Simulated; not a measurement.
# Simulated STM of Nb(100)-(2x1)-P, hollow site, part 3 of 3

Wanted: filled- and empty-state images of Nb(100)-(2x1)-P, hollow site.

Plane-wave DFT, PBE-D3(BJ), built-in PAW (the session's first sound run).

So far, work function, upper face (eV): step 2 (relaxing the slab) 4.43; step 3 (images and spectra) 4.45.

### Step 5. The same run with other settings

Level of this step: plane-wave DFT, PBE-D3(BJ), built-in PAW; Tersoff-Hamann images.

An input spoilt on purpose, to show how the run answers: it repeats the earlier run that gave the images with scf.mixing to algorithm: broyden, beta: 1.0, ndim: 1, preconditioner: none, and scf.max_iter set to 80; its output block differs too.

Input file input.yaml:

```yaml
crystal:
  lattice:
    - [6.6, 0.0, 0.0]
    - [0.0, 3.3, 0.0]
    - [0.0, 0.0, 25.0808321985]
  atoms:
    - { symbol: Nb, position: [0.0, 0.0, 0.3389042251] }
    - { symbol: Nb, position: [0.5, 0.0, 0.3389042251] }
    - { symbol: Nb, position: [0.25, 0.5, 0.4046915158] }
    - { symbol: Nb, position: [0.75, 0.5, 0.4046915158] }
    - { symbol: Nb, position: [-0.0012465113, 0.0, 0.4693652131] }
    - { symbol: Nb, position: [0.5012465113, 0.0, 0.4693652131] }
    - { symbol: Nb, position: [0.25, 0.5, 0.5328184949] }
    - { symbol: Nb, position: [0.75, 0.5, 0.5364837804] }
    - { symbol: Nb, position: [-0.0001819054, 0.0, 0.5989104252] }
    - { symbol: Nb, position: [0.5001819054, 0.0, 0.5989104252] }
    - { symbol: P, position: [0.25, 0.5, 0.6374032669] }
kpoints:
  mp_grid: { grid: [10, 18, 1] }
hamiltonian:
  xc: pbe
  dispersion: d3bj
scf:
  occupations: { method: fermi_dirac, width: 0.05 }
  convergence: { dr2_threshold: 1.0e-09 }
  n_extra_bands: 23
  mixing: { algorithm: broyden, beta: 1.0, ndim: 1, preconditioner: none }
  max_iter: 80
efield:
  axis: 3
  dipole_correction: true
  ramp_position: 0.97
  ramp_width: 0.06
output:
  band_densities: [{ e_range: [-1.0, 0] }, { e_range: [0, 1.0] }]
  write_potential: true
  write_density: true
  volumetric_format: npy
```

Started as:

```console
> dft run input.yaml --threads 4 --pin off --max-ram 6144MiB --backend cpu --events-out ev --progress --plain --runs-dir out
```

Numbers of over 12 decimals in the logs are rounded to 6 here.

Output:

```text
scf.n_extra_bands = 23 over 68 filled bands (N_el = 135.0): the run solves 91 bands
Engine: dft, aarch64-unknown-linux-gnu
Pseudopotentials: kind: paw
Pseudopotential: Nb, paw, valence charge 13, recommended cutoff 420 eV (normal), Nb.paw
Pseudopotential: P, paw, valence charge 5, recommended cutoff 420 eV (normal), P.paw
Functional definition: PBE
  parameter kappa = 0.804
  parameter beta = 0.066725
  exchange = pbe_x(kappa = kappa, mu = beta*pi^2/3)
  correlation = pbe_c(beta = beta)
Crystal: 11 atoms, lattice volume = 546.261 Å³
Basis set: ecut = 420 eV, 10735 PW (Γ)
Bands: 91, of which v1, the nominal top of the filled ones, is band 68 counted from 1 (67 counted from 0)
Symmetry: 4 space group operations
Space group: Pmm2 (ITA 25), of the structure as read, at distance tolerance 8.2e-5 Å
k-points: 60 of 180
Non-local potential: Nb, projectors of the file, l = 0: 3, l = 1: 2, l = 2: 2, l = 3: 1
Non-local potential: P, projectors of the file, l = 0: 2, l = 1: 2, l = 2: 2
PAW form: soft (Blöchl's): semilocal exchange-correlation on the pseudo side does not see the compensation charge
PAW one-centre angular grid: Nb, 590 points (default); XC on 64 Gauss nodes
PAW one-centre angular grid: P, 110 points (default); XC on 64 Gauss nodes
Initial density: superposition of atomic densities (neutral atoms: chi_scale 0, normalization atom), corrected by the library's trained network
Initial wavefunctions: pseudopotential atomic-orbital guess
Functional: x = pbe(κ = 0.804, μ = 0.219515), c = pbe(β = 0.066725)
SCF iter   1: F=—  HF=-46280.946123 eV  |F-HF|=—  |Δ(HF+E_count)|=         —  Δρ=8.08e-3  dr2=6.45e0  ethr=1.77e-3  p=-0.102 e·Å  D=-3.38e-2 V/Å  ΔV_dip=0.85 eV  dr2_dipole=1.28e0  V_vac-E_F(+/−)=4.85/4.01 eV  ⟨swp⟩=8.9  Hψ=25416  notcnv=0  defer=213
efield: sawtooth ramp at fractional position 0.9700 (set: `efield.ramp_position`, or a place that a band, a saddle search or an elastic batch's reference lends), width 0.0600; the density the first Hamiltonian is built on has a dipole p = -0.102 e·Å; the dipole correction subtracts the counter field D = -3.38e-2 V/Å, which shifts the + side's vacuum level by +0.85 eV against the − side's; the planar-averaged density in the ramp window peaks in size at 3.4e-5 e/Å³
SCF iter   2: F=—  HF=-46780.675194 eV  |F-HF|=—  |Δ(HF+E_count)|=    5.00e2  Δρ=2.35e-1  dr2=1.79e4  ethr=1.77e-3  p=-2.881 e·Å  D=-9.54e-1 V/Å  ΔV_dip=23.93 eV  dr2_dipole=1.36e4  V_vac-E_F(+/−)=15.14/-8.80 eV  ⟨swp⟩=28.3  Hψ=101228  notcnv=0  defer=620  κ⁻¹=1.0e0(r=1)
SCF iter   3: F=—  HF=-46313.186628 eV  |F-HF|=—  |Δ(HF+E_count)|=    4.67e2  Δρ=1.18e-1  dr2=9.71e2  ethr=1.77e-3  p=0.976 e·Å  D=3.23e-1 V/Å  ΔV_dip=-8.11 eV  dr2_dipole=1.42e-2  V_vac-E_F(+/−)=0.76/8.81 eV  ⟨swp⟩=16.5  Hψ=48914  notcnv=0  defer=671  κ⁻¹=1.0e0(r=1)
SCF iter   4: F=—  HF=-52611.550015 eV  |F-HF|=—  |Δ(HF+E_count)|=    6.30e3  Δρ=7.72e-1  dr2=3.06e4  ethr=1.77e-3  p=-9.264 e·Å  D=-3.07e0 V/Å  ΔV_dip=76.97 eV  dr2_dipole=1.74e2  V_vac-E_F(+/−)=151.32/74.53 eV  ⟨swp⟩=45.9  Hψ=185469  notcnv=263  defer=862  κ⁻¹=1.0e0(r=1)
SCF iter   5: F=—  HF=-47432.342728 eV  |F-HF|=—  |Δ(HF+E_count)|=    5.18e3  Δρ=4.30e-1  dr2=1.78e4  ethr=1.77e-3  p=3.946 e·Å  D=1.31e0 V/Å  ΔV_dip=-32.79 eV  dr2_dipole=4.76e3  V_vac-E_F(+/−)=20.40/53.19 eV  ⟨swp⟩=31.0  Hψ=129781  notcnv=0  defer=1020  κ⁻¹=1.0e0(r=1)
```

Wall time 10 min (4 threads of Arm Neoverse N1, shared host); peak memory 2.5 GiB.

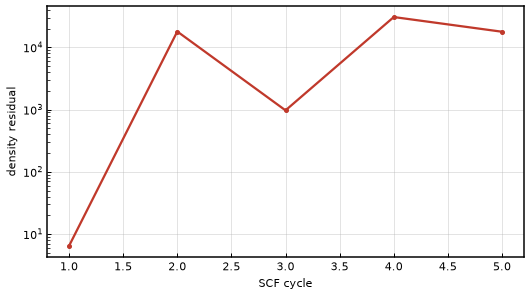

Residual by cycle in this run.

The run was cut off at its time limit.

After 5 cycles the residual stands at 17788.

The fault put into the input: mixing far too strong.

### Step 6. Results

| Property | Result |
| --- | --- |
| work function | 4.45 eV |
| filled states, sample bias -0.3 V, setpoint the mean density at 3 Å | corrugation 0.51 Å, highest over P |
| filled states, sample bias -0.3 V, setpoint the mean density at 4.5 Å | corrugation 0.20 Å, highest over P |
| filled states, sample bias -1 V, setpoint the mean density at 3 Å | corrugation 0.34 Å, highest over P |
| filled states, sample bias -1 V, setpoint the mean density at 4.5 Å | corrugation 0.14 Å, highest 1.6 Å off the nearest upper atom (P) |
| filled states, sample bias -2 V, setpoint the mean density at 3 Å | corrugation 0.31 Å, highest over P |
| filled states, sample bias -2 V, setpoint the mean density at 4.5 Å | corrugation 0.11 Å, highest over P |
| empty states, sample bias +0.3 V, setpoint the mean density at 3 Å | corrugation 0.44 Å, highest over P |
| empty states, sample bias +0.3 V, setpoint the mean density at 4.5 Å | corrugation 0.29 Å, highest over P |
| empty states, sample bias +1 V, setpoint the mean density at 3 Å | corrugation 0.26 Å, highest over P |
| empty states, sample bias +1 V, setpoint the mean density at 4.5 Å | corrugation 0.11 Å, highest 1.6 Å off the nearest upper atom (Nb) |
| empty states, sample bias +2 V, setpoint the mean density at 3 Å | corrugation 0.23 Å, highest over Nb |
| empty states, sample bias +2 V, setpoint the mean density at 4.5 Å | corrugation 0.082 Å, highest over Nb |

In words: The bright spots lie over P or, by bias and height, over a site between the upper atoms in the filled states and over P or, by bias and height, over a site between the upper atoms or, by bias and height, over Nb in the empty states, with corrugations from 0.082 to 0.51 Å. Between 3 and 5 Å the density falls as exp(−2κz) with κ from 1.03 to 1.25 Å⁻¹, so the current drops by a factor of 7.8 to 12 per ångström. The Tersoff-Hamann model takes an s-wave tip and leaves out forces between tip and sample. The in-plane cell was held at the value typed in, not relaxed. Spin-orbit coupling is left out.

[Logs are printed without paths, hosts, clocks, repeated set-up lines and the standing remarks that a program may print on its own settings, such as how far it seeks lower states.]

[Hosts, paths, dates, database ids (printed as entryN), source tags and the programs' standing remarks are cut or masked in the printed files.]
